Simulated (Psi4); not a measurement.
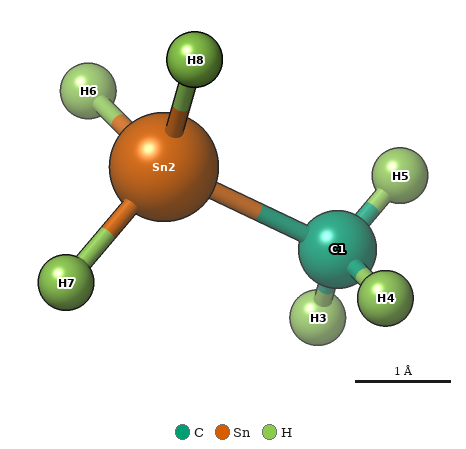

The structure (ball-and-stick view, seen at a tilt; atoms are numbered from 1 in the order of the input). Sticks mark near contacts.

# Property calculation of CH6Sn

CH6Sn, computed with wB97X-D/def2-SVP, RKS, core potentials def2 (Psi4 1.11).

The geometry comes from this level: PBE0-D4/def2-TZVP.

### Input file (calc.dat)
```
memory 1.6 GB

molecule {
  C      1.094500     0.367400    -0.110600
  Sn    -0.919400    -0.329100     0.082100
  H      1.300500     0.627700    -1.148800
  H      1.789300    -0.411200     0.204000
  H      1.244600     1.249200     0.512300
  H     -2.012000     0.886800    -0.417500
  H     -1.156700    -1.716400    -0.887800
  H     -1.248700    -0.731500     1.710400
  symmetry c1
}

set basis def2-SVP
set puream true
set scf_type pk
set dft_radial_points 99
set dft_spherical_points 590

result, w = energy('wb97x-d', return_wfn=True)
oeprop(w, 'DIPOLE', 'QUADRUPOLE', 'MULLIKEN_CHARGES', 'LOWDIN_CHARGES')
print_variables()
```

Run on 1 thread of AMD EPYC (Zen 5), 24 GiB of memory available, shared host.

Command:
```bash
psi4 calc.dat calc.out -n 1
```

### Output
```
Psi4 1.11 release

   => Loading Basis Set <=

    Name: DEF2-SVP
    Role: ORBITAL
    Keyword: BASIS

    !!!  WARNING: ECP capability is in beta. Please check occupations closely.  !!!

   => WB97X-D: Empirical Dispersion <=

    Chai and Head-Gordon Dispersion Correction

        s6 =       1.000000

         ---------------------------------------------------------
                                   SCF
                              RKS Reference
                        1 Threads,   1525 MiB Core
         ---------------------------------------------------------

  ==> Geometry <==

    Molecular point group: c1
    Full point group: C1

    Geometry (in Angstrom), charge = 0, multiplicity = 1:

       Center              X                  Y                   Z               Mass
    ------------   -----------------  -----------------  -----------------  -----------------
         C            1.799018529992     0.622183451728    -0.172138300423    12.000000000000
         SN          -0.214881470008    -0.074316548272     0.020561699577   119.902201630000
         H            2.005018529992     0.882483451728    -1.210338300423     1.007825032230
         H            2.493818529992    -0.156416548272     0.142461699577     1.007825032230
         H            1.949118529992     1.503983451728     0.450761699577     1.007825032230
         H           -1.307481470008     1.141583451728    -0.479038300423     1.007825032230
         H           -0.452181470008    -1.461616548272    -0.949338300423     1.007825032230
         H           -0.544181470008    -0.476716548272     1.648861699577     1.007825032230

  Running in c1 symmetry.

  Rotational constants: A =      1.53769  B =      0.22983  C =      0.22983 [cm^-1]
  Rotational constants: A =  46098.65174  B =   6890.18578  C =   6890.16925 [MHz]
  Nuclear repulsion =   80.491966809413057

  Charge       = 0
  Multiplicity = 1
  Electrons    = 34
  Nalpha       = 17
  Nbeta        = 17

  ==> Algorithm <==

  SCF Algorithm Type is PK.
  DIIS enabled.
  MOM disabled.
  Fractional occupation disabled.
  Guess Type is SAD.
  Energy threshold   = 1.00e-06
  Density threshold  = 1.00e-06
  Integral threshold = 1.00e-12

  ==> Primary Basis <==

  Basis Set: DEF2-SVP
    Blend: DEF2-SVP
    Number of shells: 34
    Number of basis functions: 70
    Number of Cartesian functions: 73
    Spherical Harmonics?: true
    Max angular momentum: 2

  Core potential: DEF2-SVP
    Number of shells: 4
    Number of ECP primitives: 18
    Number of ECP core electrons: 28
    Max angular momentum: 3

  ==> DFT Potential <==

   => LibXC <=

    Version 7.1.2

   => Composite Functional: WB97X-D <=

    wB97X-D Hyb-GGA Exchange-Correlation Functional

    Deriv               =              1
    GGA                 =           TRUE
    Meta                =          FALSE

    Exchange Hybrid     =           TRUE
    MP2 Hybrid          =          FALSE

   => Exchange-Correlation Functionals <=

    1.0000   wB97X-D range-separated functional

   => Exact (HF) Exchange <=

    0.7780            HF,LR [omega = 0.2000]
    0.2220               HF

   => LibXC Density Thresholds  <==

    XC_HYB_GGA_XC_WB97X_D:  1.00E-14

   => Molecular Quadrature <=

    Radial Scheme          =       TREUTLER
    Pruning Scheme         =           NONE
    Nuclear Scheme         =       TREUTLER

    Blocking Scheme        =         OCTREE
    BS radius alpha        =              1
    Pruning alpha          =              1
    Radial Points          =             99
    Spherical Points       =            590
    Total Points           =         444115
    Total Blocks           =           3161
    Max Points             =            256
    Max Functions          =             70
    Weights Tolerance      =       1.00E-15

  ==> Integral Setup <==

  Using in-core PK algorithm.
   Calculation information:
      Number of atoms:                   8
      Number of AO shells:              34
      Number of primitives:             65
      Number of atomic orbitals:        73
      Number of basis functions:        70

      Integral cutoff                 1.00e-12
      Number of threads:                 1

  Performing in-core PK
  Using 9266565 doubles for integral storage.
  We computed 175978 shell quartets total.
  Whereas there are 177310 unique shell quartets.

  Computing range-separated integrals for PK
  We computed 175978 wK shell quartets total.
  Whereas there are 177310 wK unique shell quartets.

  ==> DiskJK: Disk-Based J/K Matrices <==

    J tasked:                  Yes
    K tasked:                  Yes
    wK tasked:                 Yes
    Omega:               2.000E-01
    Memory [MiB]:              368
    Schwarz Cutoff:          1E-12

  Cached 100.0% of DFT collocation blocks in 0.758 [GiB].

  Minimum eigenvalue in the overlap matrix is 1.2952495803E-02.
  Reciprocal condition number of the overlap matrix is 2.4857163418E-03.
    Using symmetric orthogonalization.

  ==> Pre-Iterations <==

  SCF Guess: Superposition of Atomic Densities via on-the-fly atomic UHF (no occupation information).

   -------------------------
    Irrep   Nso     Nmo
   -------------------------
     A         70      70
   -------------------------
    Total      70      70
   -------------------------

  ==> Iterations <==

                        Total Energy        Delta E     RMS |[F,P]|

   @RKS iter SAD:  -254.16653654732201   -2.54167e+02   0.00000e+00
   @RKS iter   1:  -255.85888377503159   -1.69235e+00   7.42669e-03 DIIS/ADIIS
   @RKS iter   2:  -255.91133522143394   -5.24514e-02   5.91667e-03 DIIS/ADIIS
   @RKS iter   3:  -256.00589535300992   -9.45601e-02   3.95541e-04 DIIS/ADIIS
   @RKS iter   4:  -256.00637964716964   -4.84294e-04   1.34045e-04 DIIS/ADIIS
   @RKS iter   5:  -256.00643162849872   -5.19813e-05   2.64075e-05 DIIS
   @RKS iter   6:  -256.00643501203513   -3.38354e-06   3.58065e-06 DIIS
   @RKS iter   7:  -256.00643510498884   -9.29537e-08   6.38893e-07 DIIS
  Energy and wave function converged.

  ==> Post-Iterations <==

   Electrons on quadrature grid:
      Ntotal   =   33.9999998783 ; deviation = -1.217e-07

    Orbital Energies [Eh]
    ---------------------

    Doubly Occupied:

       1A    -10.293763     2A     -5.199978     3A     -3.536516
       4A     -3.536516     5A     -3.535916     6A     -1.108081
       7A     -1.108080     8A     -1.107859     9A     -1.103295
      10A     -1.103294    11A     -0.780237    12A     -0.590776
      13A     -0.491286    14A     -0.491272    15A     -0.391649
      16A     -0.391644    17A     -0.375482

    Virtual:

      18A      0.092398    19A      0.119968    20A      0.119970
      21A      0.121515    22A      0.176140    23A      0.209659
      24A      0.209669    25A      0.297101    26A      0.304666
      27A      0.304668    28A      0.353018    29A      0.395334
      30A      0.395338    31A      0.530813    32A      0.530818
      33A      0.538762    34A      0.636241    35A      0.636279
      36A      0.672914    37A      0.755612    38A      0.755631
      39A      0.758033    40A      0.817667    41A      0.867469
      42A      0.867482    43A      0.974471    44A      1.291638
      45A      1.291671    46A      1.466105    47A      1.581050
      48A      1.581053    49A      1.615958    50A      1.658140
      51A      1.728512    52A      1.728524    53A      1.818926
      54A      1.861034    55A      1.861072    56A      1.911702
      57A      2.010426    58A      2.010450    59A      2.062593
      60A      2.062626    61A      2.297831    62A      2.521424
      63A      2.521475    64A      2.787242    65A      3.006128
      66A      3.006220    67A     15.132122    68A     15.132139
      69A     15.498422    70A     52.504998

    Final Occupation by Irrep:
              A
    DOCC [    17 ]
    NA   [    17 ]
    NB   [    17 ]

  @RKS Final Energy:  -256.00643510498884

   => Energetics <=

    Nuclear Repulsion Energy =             80.4919668094130571
    One-Electron Energy =                -591.1700864251002940
    Two-Electron Energy =                 272.1335157698082412
    DFT Exchange-Correlation Energy =     -17.4596532075364159
    Empirical Dispersion Energy =          -0.0021780515734083
    VV10 Nonlocal Energy =                  0.0000000000000000
    Total Energy =                       -256.0064351049888387

Computation Completed

Properties will be evaluated at   0.000000,   0.000000,   0.000000 [a0]

Properties computed using the SCF density matrix

 Multipole Moments:

 ------------------------------------------------------------------------------------
     Multipole            Electronic (a.u.)      Nuclear  (a.u.)        Total (a.u.)
 ------------------------------------------------------------------------------------

 L = 1.  Multiply by 2.5417464519 to convert [e a0] to [Debye]
 Dipole X            :        -19.0162349           19.2956723            0.2794374
 Dipole Y            :         -6.5768550            6.6734494            0.0965944
 Dipole Z            :          1.8196677           -1.8464556           -0.0267879
 Magnitude           :                                                    0.2968726

 ------------------------------------------------------------------------------------

	total time  =          5 seconds =       0.08 minutes

Properties will be evaluated at   0.000000,   0.000000,   0.000000 [a0]
OEProp: No title given, name of density matrix used for the following properties is 'SCF density'

 Multipole Moments:

 ------------------------------------------------------------------------------------
     Multipole            Electronic (a.u.)      Nuclear  (a.u.)        Total (a.u.)
 ------------------------------------------------------------------------------------

 L = 1.  Multiply by 2.5417464519 to convert [e a0] to [Debye]
 Dipole X            :        -19.0162349           19.2956723            0.2794374
 Dipole Y            :         -6.5768550            6.6734494            0.0965944
 Dipole Z            :          1.8196677           -1.8464556           -0.0267879
 Magnitude           :                                                    0.2968726

 L = 2.  Multiply by 1.3450342976 to convert [e a0^2] to [Debye ang]
 Quadrupole XX       :       -156.5814051          130.9975054          -25.5838997
 Quadrupole XY       :        -38.4518065           38.5880018            0.1361954
 Quadrupole XZ       :         10.6391770          -10.6769317           -0.0377547
 Quadrupole YY       :        -58.6993140           32.7687414          -25.9305727
 Quadrupole YZ       :          3.6795956           -3.6925142           -0.0129186
 Quadrupole ZZ       :        -46.4183991           20.4441921          -25.9742071
 Traceless XX        :        -69.3483657           69.5940258            0.2456601
 Traceless YY        :         28.5337254          -28.6347383           -0.1010129
 Traceless ZZ        :         40.8146403          -40.9592875           -0.1446473

 ------------------------------------------------------------------------------------
  Mulliken Charges: (a.u.)
   Center  Symbol    Alpha    Beta     Spin     Total
       1     C     3.16403  3.16403  0.00000 -0.32807
       2    SN    10.78167 10.78167  0.00000  0.43667
       3     H     0.46431  0.46431  0.00000  0.07138
       4     H     0.46431  0.46431  0.00000  0.07138
       5     H     0.46430  0.46430  0.00000  0.07139
       6     H     0.55379  0.55379  0.00000 -0.10758
       7     H     0.55379  0.55379  0.00000 -0.10758
       8     H     0.55379  0.55379  0.00000 -0.10759

   Total alpha = 17.00000, Total beta = 17.00000, Total charge =  0.00000

  Lowdin Charges: (a.u.)
   Center  Symbol    Alpha    Beta     Spin     Total
       1     C     3.13014  3.13014  0.00000 -0.26028
       2    SN    10.77619 10.77619  0.00000  0.44762
       3     H     0.48118  0.48118  0.00000  0.03765
       4     H     0.48118  0.48118  0.00000  0.03764
       5     H     0.48117  0.48117  0.00000  0.03766
       6     H     0.55004  0.55004  0.00000 -0.10009
       7     H     0.55005  0.55005  0.00000 -0.10009
       8     H     0.55005  0.55005  0.00000 -0.10009

  Total alpha = 17.00000, Total beta = 17.00000, Total charge =  0.00000

  Variable Map:
  ----------------------------------------------------------------------------
  "CURRENT ENERGY"                       =>    -256.006435104989
  "CURRENT REFERENCE ENERGY"             =>    -256.006435104989
  "DD SOLVATION ENERGY"                  =>       0.000000000000
  "DFT FUNCTIONAL TOTAL ENERGY"          =>    -256.004257053415
  "DFT TOTAL ENERGY"                     =>    -256.006435104989
  "DFT VV10 ENERGY"                      =>       0.000000000000
  "DFT XC ENERGY"                        =>     -17.459653207536
  "DISPERSION CORRECTION ENERGY"         =>      -0.002178051573
  "GRID ELECTRONS ALPHA"                 =>      16.999999939173
  "GRID ELECTRONS BETA"                  =>      16.999999939173
  "GRID ELECTRONS TOTAL"                 =>      33.999999878345
  "NUCLEAR REPULSION ENERGY"             =>      80.491966809413
  "ONE-ELECTRON ENERGY"                  =>    -591.170086425100
  "PCM POLARIZATION ENERGY"              =>       0.000000000000
  "PE ENERGY"                            =>       0.000000000000
  "SCF ITERATION ENERGY"                 =>    -256.006435104989
  "SCF ITERATIONS"                       =>       7.000000000000
  "SCF TOTAL ENERGY"                     =>    -256.006435104989
  "TWO-ELECTRON ENERGY"                  =>     272.133515769808
  "WB97X-D DISPERSION CORRECTION ENERGY" =>      -0.002178051573
  "XC GRID RADIAL POINTS"                =>      99.000000000000
  "XC GRID SPHERICAL POINTS"             =>     590.000000000000
  "XC GRID TOTAL POINTS"                 =>  444115.000000000000

  Array Variable Map:
  ----------------------------------------------------------------------------
  "CURRENT DIPOLE"                       =>       0.279437369085 ... -0.026787888307 1 by 3
  "DIPOLE"                               =>       0.279437369085 ... -0.026787888307 1 by 3
  "QUADRUPOLE"                           =>     -25.583899679065 ... -25.974207064048 1 by 6
  "SCF DIPOLE"                           =>       0.279437369085 ... -0.026787888307 1 by 3
  "SCF TOTAL ENERGIES"                   =>    -254.166536547322 ... -256.006435104989 1 by 8

    Psi4 run time: 0:00:05.94
```

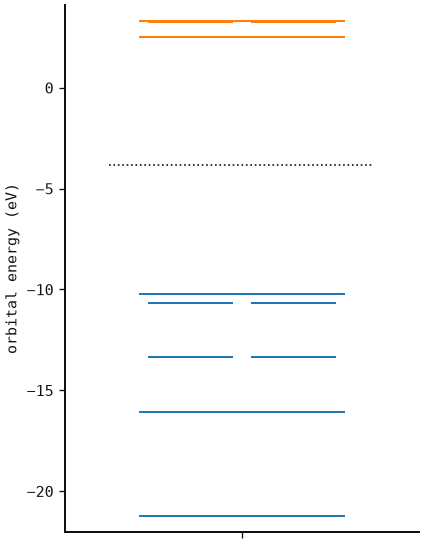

Orbital energies near the frontier; the dotted line parts filled from empty levels, and levels within 0.02 eV of each other stand side by side. Highest filled −10.22 eV, lowest empty 2.51 eV, 12.73 eV apart.

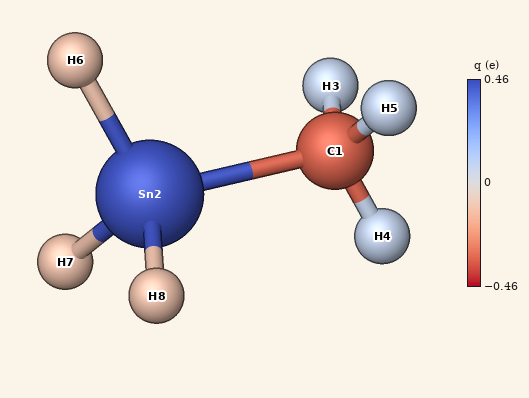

Mulliken charges, as the colour of each atom (ball-and-stick view, seen at a tilt; atoms are numbered from 1 in the order of the input; Mulliken charges depend strongly on the basis). By element: C −0.33, Sn +0.44 and H −0.11 to +0.07 e.

### Results in brief

| quantity | value |
| --- | --- |
| outcome | converged |
| total energy | −256.006435 hartree |
| dispersion energy | −0.002178 hartree |
| basis functions | 70 |
| HOMO | −10.22 eV |
| LUMO | 2.51 eV |
| dipole moment | 0.75 D |
| wall time | 6.9 s |
| peak memory | 1.1 GiB |
